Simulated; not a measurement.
# Run report: C₂O₂W (charge +2), geometry relaxation

C₂O₂W, charge +2, multiplicity 3, computed with UKS PBE0-D4/def2-TZVPP.

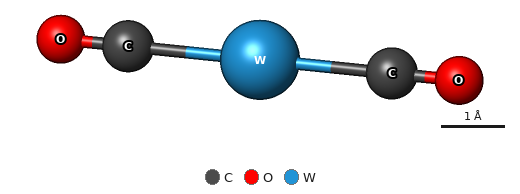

The structure as given in the input (ball-and-stick view, seen at a tilt). Sticks mark near contacts. Bond lengths as drawn: C–O 1.13 Å and C–W 2.21 Å.

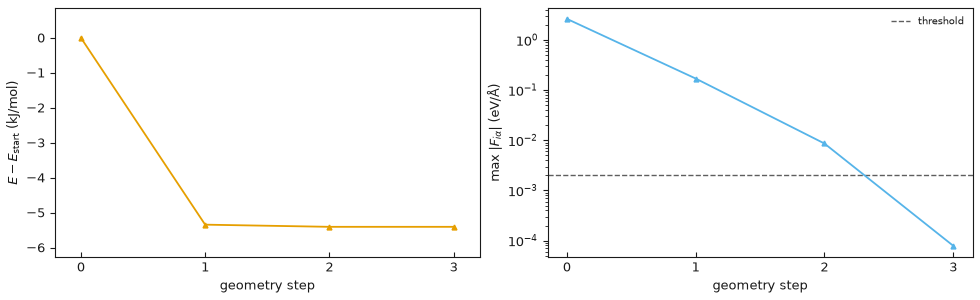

Progress of the relaxation, step by step (the first geometry is step 0 here and step 1 in the log).

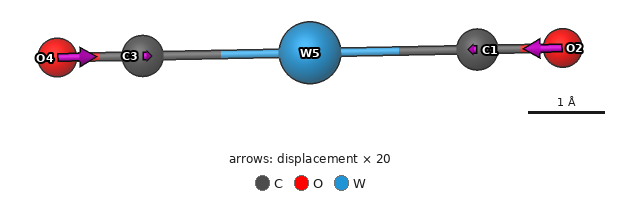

The starting structure with the displacements as pink arrows, magnified 20 times (ball-and-stick view, seen at a tilt). The two geometries are laid on each other by the best rigid fit. The largest moves after the best rigid fit, 0.027 Å, are those of O2 and O4. By element the largest moves are O 0.027 Å, C 0.006 Å. W stays in place. Among the contacts that change: C1–O2 1.131 → 1.111 Å, C1–W5 2.215 → 2.208 Å. Over 3 geometry steps the energy falls by 5.41 kJ/mol. The largest force component goes from 2.6 to under 0.0001 eV/Å. (Atoms are counted from 1 in the order of the input.)

These pictures come from the run below.

### The input
```yaml
crystal:
  periodic: [false, false, false]
  atoms:
    - { symbol: C, position_ang: [0.0005556, 0.00036956, -2.2147305] }
    - { symbol: O, position_ang: [-0.00036552, -0.00024309, -3.34569665] }
    - { symbol: C, position_ang: [-0.0005556, -0.00036956, 2.2147305] }
    - { symbol: O, position_ang: [0.00036552, 0.00024309, 3.34569665] }
    - { symbol: W, position_ang: [0.0, 0.0, 0.0] }
magnetization:
  spin_polarized: true
  initial_magnetization: 2
total_charge: 2
basis:
  gaussian: { orbitals: def2-TZVPP }
hamiltonian:
  xc: pbe0
  dispersion: d4
relax:
  f_tol: 0.002
  max_steps: 150
```

Launched with:
```bash
dft run input.yaml --threads 4 --pin off --max-ram 10240MiB --backend cpu --events-out ev --progress --plain --runs-dir out
```

### Log
```
The last accepted step is kept in [file] (removed where the run ends without a failure and the disk answers)
Engine: dft, x86_64-unknown-linux-gnu
Functional definition: PBE0
  parameter a = 0.25
  parameter kappa = 0.804
  parameter beta = 0.06672455060314922
  exchange = (1 - a)*pbe_x(kappa = kappa, mu = beta*pi^2/3) + a*exact_x
  correlation = pbe_c(beta = beta)
1062 factors; their error is unknown
mean field evaluation 1: about -7898.2117 eV, gradient 1.1e2 eV
mean field evaluation 2: about -6973.6871 eV, gradient 3.3e2 eV
mean field evaluation 4: about -7962.4596 eV, gradient 1.5e1 eV
mean field evaluation 8: about -7963.7424 eV, gradient 1.4e-1 eV
mean field evaluation 16: about -7963.7724 eV, gradient 1.1e-2 eV
mean field evaluation 32: about -7964.1932 eV, gradient 1.0e0 eV
mean field evaluation 64: about -7964.1438 eV, gradient 1.8e-3 eV
mean field evaluation 96: about -7964.1976 eV, gradient 2.8e-6 eV
mean field evaluation 128: about -7964.1976 eV, gradient 2.5e-8 eV
mean field evaluation 160: about -7964.0434 eV, gradient 4.4e0 eV
mean field evaluation 192: about -7964.0265 eV, gradient 2.8e0 eV
mean field evaluation 224: about -7964.1865 eV, gradient 3.0e-1 eV
mean field evaluation 256: about -7964.1973 eV, gradient 2.5e-1 eV
mean field -7964.19761242 eV, -292.6788639293 hartree, gradient 7.9e-10 eV, S^2 2.861679; 14 other end points of the search recorded, 0 dependent functions left out
the calculation of the forces begins
reference -7964.19763898 eV, -292.6788649055 hartree; 21, 19 occupied and 159, 161 virtual orbitals, 1062 factors
relax step   1: F+E_penalty+E_count = -7964.26788180 eV  Δ(F+E_penalty+E_count) = +0.000e0 eV  max|allowed force component| = 2.641e0 eV/Å  Δτ_max = 0.0000 Å  (2531 SCF iters, accepted)
these checks for a lower state are left out or cut short: starts, cluster_reference, orbital_swaps, neighbouring_geometries, increment
1062 factors; their error is unknown
mean field evaluation 288: about -7964.2527 eV, gradient 2.2e-5 eV
mean field -7964.25267789 eV, -292.6808875482 hartree, gradient 6.3e-6 eV, S^2 2.858238; 1 other end points of the search recorded, 0 dependent functions left out
the calculation of the forces begins
reference -7964.25270437 eV, -292.6808885211 hartree; 21, 19 occupied and 159, 161 virtual orbitals, 1062 factors
relax step   2: F+E_penalty+E_count = -7964.32329396 eV  Δ(F+E_penalty+E_count) = -5.541e-2 eV  max|allowed force component| = 1.707e-1 eV/Å  Δτ_max = 0.0344 Å  (339 SCF iters, accepted)
these checks for a lower state are left out or cut short: starts, cluster_reference, orbital_swaps, neighbouring_geometries, increment
1062 factors; their error is unknown
mean field evaluation 320: about -7964.2534 eV, gradient 1.4e-5 eV
mean field -7964.25342413 eV, -292.6809149719 hartree, gradient 7.9e-11 eV, S^2 2.861581; 1 other end points of the search recorded, 0 dependent functions left out
the calculation of the forces begins
reference -7964.25345063 eV, -292.6809159457 hartree; 21, 19 occupied and 159, 161 virtual orbitals, 1062 factors
relax step   3: F+E_penalty+E_count = -7964.32393830 eV  Δ(F+E_penalty+E_count) = -6.443e-4 eV  max|allowed force component| = 8.637e-3 eV/Å  Δτ_max = 0.0075 Å  (436 SCF iters, accepted)
these checks for a lower state are left out or cut short: starts, cluster_reference, orbital_swaps, neighbouring_geometries, increment
1062 factors; their error is unknown
mean field evaluation 352: about -7964.2534 eV, gradient 2.6e-5 eV
mean field -7964.25342541 eV, -292.6809150190 hartree, gradient 2.0e-10 eV, S^2 2.861635; 1 other end points of the search recorded, 0 dependent functions left out
the calculation of the forces begins
reference -7964.25345191 eV, -292.6809159928 hartree; 21, 19 occupied and 159, 161 virtual orbitals, 1062 factors
relax step   4: F+E_penalty+E_count = -7964.32393884 eV  Δ(F+E_penalty+E_count) = -5.349e-7 eV  max|allowed force component| = 7.854e-5 eV/Å  Δτ_max = 0.0001 Å  (340 SCF iters, accepted)
1062 factors; their error is unknown
mean field evaluation 384: about -7963.8272 eV, gradient 1.6e-1 eV
mean field evaluation 416: about -7958.9701 eV, gradient 1.1e-1 eV
mean field evaluation 448: about -7964.2533 eV, gradient 1.4e-1 eV
mean field evaluation 480: about -7964.2275 eV, gradient 2.4e0 eV
mean field evaluation 512: about -7964.2534 eV, gradient 7.8e-5 eV
mean field evaluation 544: about -7964.2534 eV, gradient 1.2e-3 eV
mean field -7964.25342541 eV, -292.6809150190 hartree, gradient 2.5e-10 eV, S^2 2.861635; 13 other end points of the search recorded, 0 dependent functions left out
the calculation of the forces begins
reference -7964.25345191 eV, -292.6809159928 hartree; 21, 19 occupied and 159, 161 virtual orbitals, 1062 factors
Total energy: -7964.32396533 eV, -292.6835073134 hartree
Atom 0 at     0.000706     0.000470    -2.208236 Å, force    -0.000079    -0.000052    -0.000003 eV/Å
Atom 1 at    -0.000464    -0.000309    -3.318743 Å, force     0.000052     0.000035     0.000005 eV/Å
Atom 2 at    -0.000706    -0.000470     2.208236 Å, force     0.000079     0.000052     0.000003 eV/Å
Atom 3 at     0.000464     0.000309     3.318743 Å, force    -0.000052    -0.000035    -0.000005 eV/Å
Atom 4 at     0.000000     0.000000    -0.000000 Å, force     0.000000    -0.000000     0.000000 eV/Å
Dipole moment:     0.000000    -0.000000     0.000000 e Å
```

### Trajectory as extended XYZ (Å, eV, eV/Å), 4 frames, from step=1 to step=4
```
5
Properties=species:S:1:pos:R:3:forces:R:3 step=1 energy=-7964.26788
C     0.0006    0.0004   -2.2147   -0.0012  -0.0008  -2.5306
O    -0.0004   -0.0002   -3.3457    0.0015   0.0010   2.6415
C    -0.0006   -0.0004    2.2147    0.0012   0.0008   2.5306
O     0.0004    0.0002    3.3457   -0.0015  -0.0010  -2.6415
W     0.0000    0.0000    0.0000    0.0000   0.0000   0.0000
5
Properties=species:S:1:pos:R:3:forces:R:3 step=2 energy=-7964.32329
C     0.0007    0.0005   -2.2019    0.0003   0.0002   0.0992
O    -0.0005   -0.0003   -3.3113   -0.0003  -0.0002  -0.1707
C    -0.0007   -0.0005    2.2019   -0.0003  -0.0002  -0.0992
O     0.0005    0.0003    3.3113    0.0003   0.0002   0.1707
W     0.0000    0.0000    0.0000    0.0000   0.0000   0.0000
5
Properties=species:S:1:pos:R:3:forces:R:3 step=3 energy=-7964.32394
C     0.0007    0.0005   -2.2082   -0.0002  -0.0001  -0.0086
O    -0.0005   -0.0003   -3.3187    0.0001   0.0001   0.0079
C    -0.0007   -0.0005    2.2082    0.0002   0.0001   0.0086
O     0.0005    0.0003    3.3187   -0.0001  -0.0001  -0.0079
W     0.0000    0.0000    0.0000    0.0000   0.0000   0.0000
5
Properties=species:S:1:pos:R:3:forces:R:3 step=4 energy=-7964.32394
C     0.0007    0.0005   -2.2082   -0.0001  -0.0001   0.0000
O    -0.0005   -0.0003   -3.3187    0.0001   0.0000   0.0000
C    -0.0007   -0.0005    2.2082    0.0001   0.0001   0.0000
O     0.0005    0.0003    3.3187   -0.0001   0.0000   0.0000
W     0.0000    0.0000    0.0000    0.0000   0.0000   0.0000
```

### Summary

```json
{"quantity": "outcome", "value": "converged"}
{"quantity": "total energy", "value": "−7964.3240 eV"}
{"quantity": "mean-field energy", "value": "−7964.2535 eV"}
{"quantity": "⟨S²⟩", "value": "2.862"}
{"quantity": "SCF solution under orbital rotations", "value": "stable"}
{"quantity": "largest force (length of the vector) at the end", "value": "under 0.001 eV/Å"}
{"quantity": "hardware", "value": "4 threads of Intel Xeon @ 2.50GHz (Skylake/Cascade Lake), 32 GiB of memory available, shared host"}
{"quantity": "wall time", "value": "9.6 min (CPU time 37 min)"}
{"quantity": "peak memory", "value": "0.75 GiB"}
```

### Remarks

⟨S²⟩ is 2.86 against 2.00 for a pure state: the solution is spin-contaminated.
